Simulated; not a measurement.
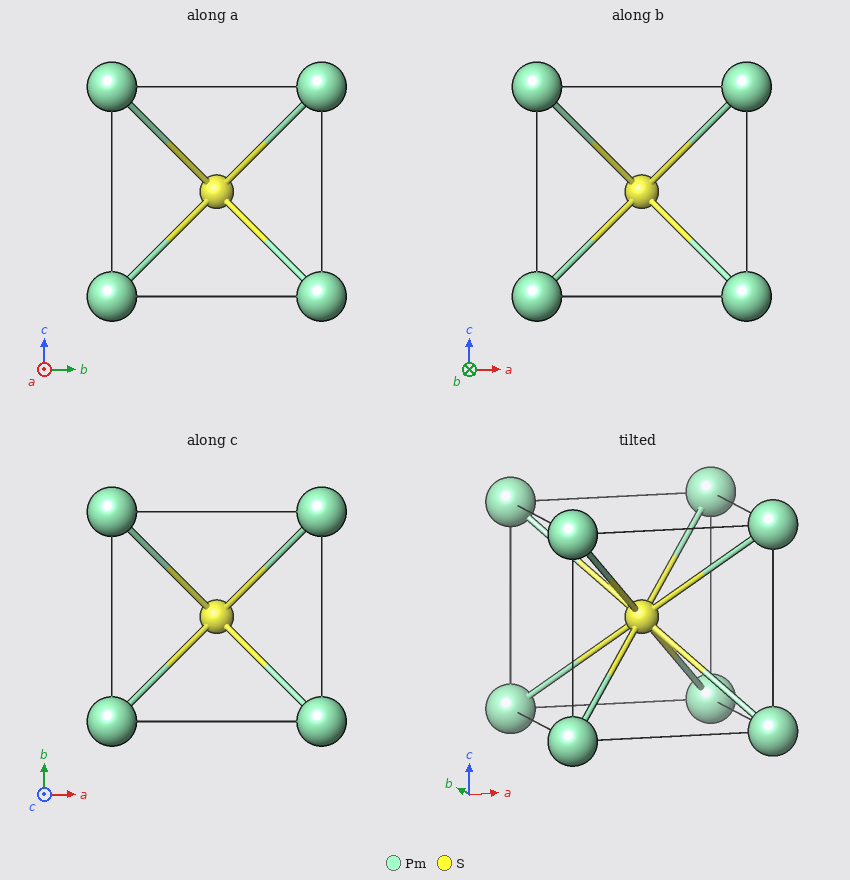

Shown here is a ball-and-stick view of the crystal, taken along the a axis, along the b axis, along the c axis and slightly off an axis. The edges of the conventional unit cell are marked.

Lattice parameters: a = 3.3572 Å, b = 3.3572 Å, c = 3.3572 Å, α = 90.000°, β = 90.000°, γ = 90.000°.

Write the structure as a CIF in P1 with every atom of the cell.

Answer.
```cif
data_structure
_symmetry_space_group_name_H-M 'P 1'
_symmetry_Int_Tables_number 1
_cell_length_a 3.3572
_cell_length_b 3.3572
_cell_length_c 3.3572
_cell_angle_alpha 90.000
_cell_angle_beta 90.000
_cell_angle_gamma 90.000
_cell_volume 37.84
loop_
_atom_site_label
_atom_site_type_symbol
_atom_site_fract_x
_atom_site_fract_y
_atom_site_fract_z
_atom_site_occupancy
Pm1 Pm 0.0000 0.0000 0.0000 1
S1 S 0.5000 0.5000 0.5000 1
```

The initial geometry was a structure type filled with these elements by a generator (whether the compound takes this form wasn't checked). Earlier steps of the study, as a rule a relaxation of our own, may have changed the cell and positions, so they can lie some per cent off the listed ones. The program was used for an electronic-structure calculation on it.

At this level of theory the run's own cell isn't at rest (compressed, at 23 GPa), so its distances can differ from those at equilibrium, the more so the softer the solid.

Time and hardware: the PBE+U single point behind this (2 atoms in its input) took 2.1 min of wall time on 2 threads of Arm Neoverse V2, with a peak memory of 0.81 GiB. Launch command: `dft run input.yaml --threads 2 --pin off --max-ram 2662MiB --backend cpu --events-out ev --progress --plain --runs-dir out`. The host was shared, so the time is rough. The program was a development build.
